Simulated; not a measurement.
# BH₅NSi (SMILES N[B][SiH3]) (doublet): what the fields show

```yaml
atoms:
  - { symbol: N, position_ang: [-0.7485, 0.4373, -1.5512] }
  - { symbol: B, position_ang: [-0.8326, -0.0337, -0.2674] }
  - { symbol: Si, position_ang: [0.4981, -0.3457, 1.1848] }
  - { symbol: H, position_ang: [-1.5470, 0.5319, -2.1582] }
  - { symbol: H, position_ang: [0.1134, 0.7260, -1.9908] }
  - { symbol: H, position_ang: [0.1325, 0.4653, 2.3733] }
  - { symbol: H, position_ang: [1.9084, -0.0044, 0.8306] }
  - { symbol: H, position_ang: [0.4756, -1.7767, 1.5790] }
```

All numbers below come from UKS BHLYP-D4/def2-SVP.

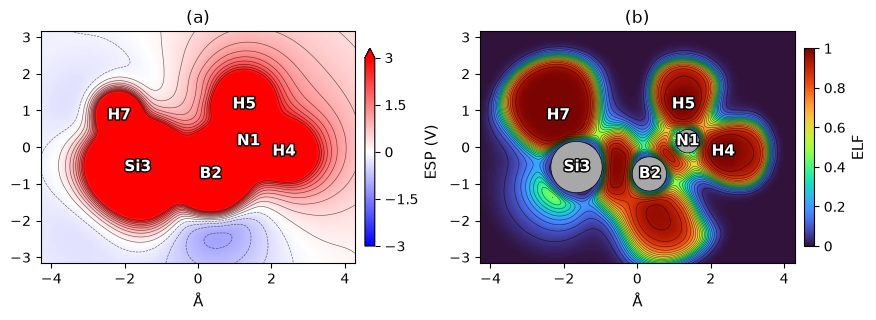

Figure 1. (a) electrostatic potential; (b) ELF on the plane of atoms B2, Si3 and H7. Grey discs cover the atomic cores in the ELF map.

> Read the bonding off the picture.

The plane passes through N, B, Si and H nuclei. B–N (1.37 Å): the ELF peaks at about 0.95 between the atoms: a polar covalent bond. Si–B (1.99 Å): the ELF peaks at about 1 between the atoms; a covalent bond. N–H (1.01 Å): the ELF climbs to about 1 towards the hydrogen, as it does in any bond to H: a covalent bond by its length. Si–H (1.49 Å): the ELF climbs to about 1 towards the hydrogen. The ELF also peaks beside B2, away from the bonds: non-bonding electrons, paired or unpaired. In this plane, outside the dense part of the molecule, the potential is most negative (−1.1 V) near N1.

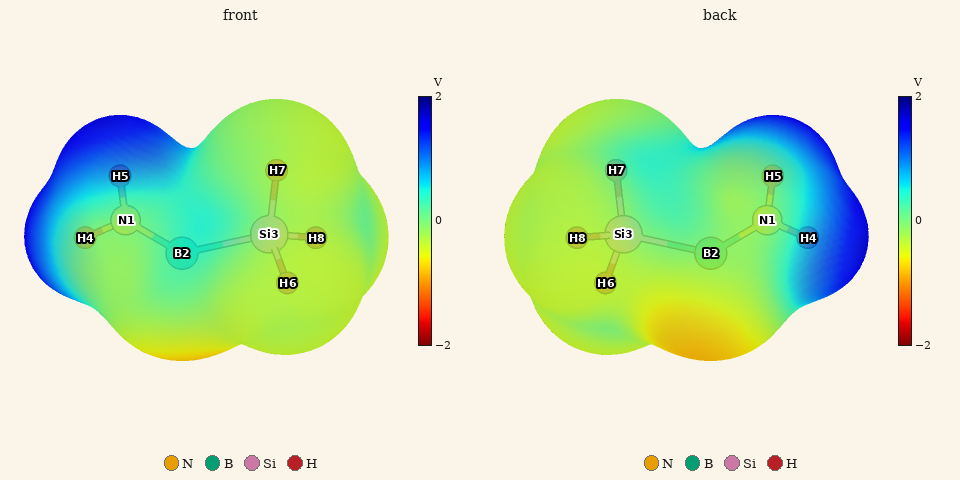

Figure 2. The electrostatic potential painted on the density surface at 0.001 e/bohr³, seen from the front and from behind; red is negative and blue positive.

> Describe the electrostatic potential map.

The most negative region (about −0.9 V) lies over H8, the most positive (about +1.6 V) over H4 and H5.

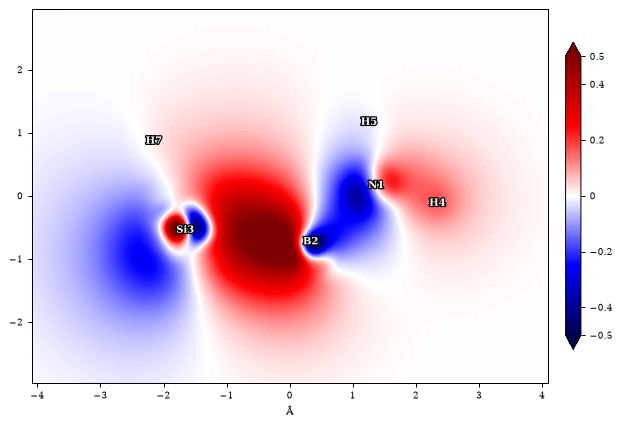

Figure 3. The HOMO (β) on the plane of atoms N1, B2 and Si3 (values in Å⁻³ᐟ²; the overall sign is arbitrary).

> What is the character of this orbital?

By Hirshfeld shares it lies mainly on Si3 (about 40 %), B2 (about 35 %), H8 (about 10 %) and H6 (about 10 %). Its energy is −10.06 eV.

Cost: the BHLYP-D4/def2-SVP relaxation behind this (8 atoms in its input) took 9.2 s of wall time on one thread of AMD EPYC 9R45 (Zen 5), with a peak memory of 0.18 GiB. Command: `dft run input.yaml --threads 1 --pin off --max-ram 2048MiB --backend cpu --events-out ev --progress --plain --runs-dir out`. The host was shared with other jobs. The program was a development build.
